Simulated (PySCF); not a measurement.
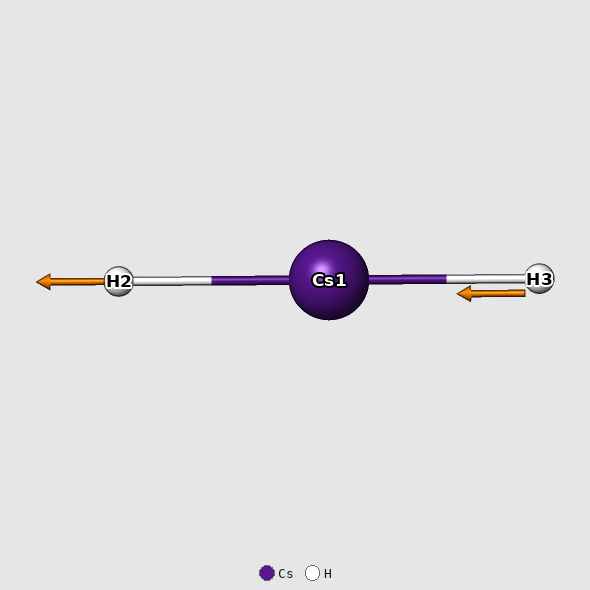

The arrows show one normal mode. The species has charge −1 and is a spin singlet. Harmonic vibrations computed with RKS-based PBE0, Cs def2-TZVPD with ECP46, H def2-TZVPD; scalar-relativistic core potentials; density fitting (PySCF 2.14.0) at a stationary point of the same level.

> What kind of motion is it?

Mostly out-of-phase stretching of 2 Cs–H bonds.

> At what wavenumber does it lie?

539 cm⁻¹, symmetry σu+ in D∞h, infrared intensity 1937 km/mol; it is mode 3 of 4 counted from the lowest.

The run warned: a mode under 25 cm-1 is near the numerical noise.

Its softest mode lies under 30 cm⁻¹, so another, bent or twisted shape can't be ruled out.

The PySCF run behind this (3 atoms in its input) took 1.7 s of wall time on 4 threads (processor not recorded).
